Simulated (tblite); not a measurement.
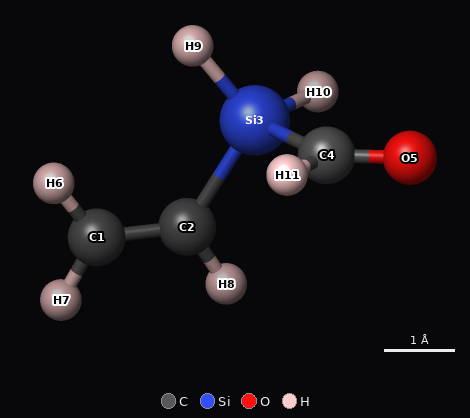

Fig. 1: The input geometry (ball-and-stick view, seen at a tilt; atoms are numbered from 1 in the order of the input).

## Run report: C3H6OSi, dissociation calculation

C3H6OSi, SMILES C=C[SiH2]C=O, computed with IPEA1-xTB, U-SCC (tblite 0.8.0).

The geometry comes from this level: GFN2-xTB.

### Input (calc.py)
```python
"""IPEA1-xTB bond snapping energies"""
import json
import numpy as np
from tblite.interface import Calculator
from tblite.interface import symbols_to_numbers

symbols = list(map(str, np.loadtxt("input.xyz", skiprows=2, usecols=0, dtype=str, ndmin=1)))
numbers = np.array(symbols_to_numbers(symbols))
positions = np.loadtxt("input.xyz", skiprows=2, usecols=(1, 2, 3), ndmin=2) / 0.529177210903

def run(atoms, charge, uhf):
    calculator = Calculator("IPEA1-xTB", numbers[atoms], positions[atoms], charge=charge, uhf=uhf)
    calculator.set("verbosity", 0)
    calculator.add("spin-polarization", 1.0)
    return calculator.singlepoint()

wfn = run(list(range(len(numbers))), 0, 0)
a, b = [0, 1, 2, 3, 4, 5, 7, 8, 9, 10], [6]  # atoms on either side of the bond
channels = [[0, 1, 0, 1], [1, 0, -1, 0]]  # charge and unpaired electrons of a, then of b
print(f"whole molecule: E = {wfn.get('energy'):.8f} Eh")
print("fragment a:", " ".join(symbols[i] for i in a), "  fragment b:", " ".join(symbols[i] for i in b))
de = []
for qa, na, qb, nb in channels:
    ea, eb = run(a, qa, na).get("energy"), run(b, qb, nb).get("energy")
    de.append(float(ea + eb - wfn.get("energy")))
    print(f"a({qa:+d}, {na}) + b({qb:+d}, {nb}): E(a) = {ea:.6f}, E(b) = {eb:.6f} Eh, snapping energy {de[-1] * 627.5095:.3f} kcal/mol")
out = {k: np.asarray(wfn.get(k)).tolist() for k in ("energy", "gradient", "charges", "dipole", "orbital-energies", "orbital-occupations")}
out.update(symbols=symbols, positions=(positions * 0.529177210903).tolist(), snap=de)
json.dump(out, open("results.json", "w"))
```

### File input.xyz
```
11

C     -1.229300     1.170390     1.133610
C     -0.248510     1.039060     0.252840
Si     0.918890    -0.434690     0.142070
C      0.422750    -1.372900    -1.462690
O      1.135470    -1.505700    -2.424090
H     -1.424700     0.419350     1.881570
H     -1.879420     2.031900     1.154600
H     -0.102280     1.835970    -0.469290
H      0.697500    -1.365070     1.252760
H      2.311070    -0.007210     0.027540
H     -0.601460    -1.811090    -1.488920
```

Run on 1 thread of Intel Xeon @ 2.50GHz (Skylake/Cascade Lake), 189 GiB of memory available, shared host.

Command:
```bash
python calc.py
```

### Output
```
whole molecule: E = -17.12481473 Eh
fragment a: C C Si C O H H H H H   fragment b: H
a(+0, 1) + b(+0, 1): E(a) = -16.440328, E(b) = -0.422487 Eh, snapping energy 164.408 kcal/mol
a(+1, 0) + b(-1, 0): E(a) = -15.979643, E(b) = -0.620929 Eh, snapping energy 328.967 kcal/mol
```

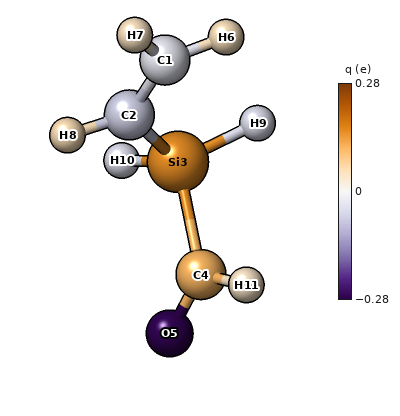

Fig. 2: Mulliken charges, as the colour of each atom (ball-and-stick view, seen at an oblique angle; atoms are numbered from 1 in the order of the input). By element: C −0.07 to +0.11, Si +0.15, O −0.27 and H −0.04 to +0.05 e.

### Key numbers

| quantity | value |
| --- | --- |
| outcome | converged |
| total energy | −17.124815 hartree |
| basis functions | 41 |
| largest force | 1.741 eV/Å |
| HOMO | −10.79 eV |
| LUMO | −7.94 eV |
| dipole moment | 3.54 D |
| peak memory | 0.07 GiB |

The tblite run behind this (11 atoms in its input) took 0.41 s of wall time on one thread of Intel Xeon at 2.5 GHz (Skylake/Cascade Lake). The machine was shared, so the time is rough.
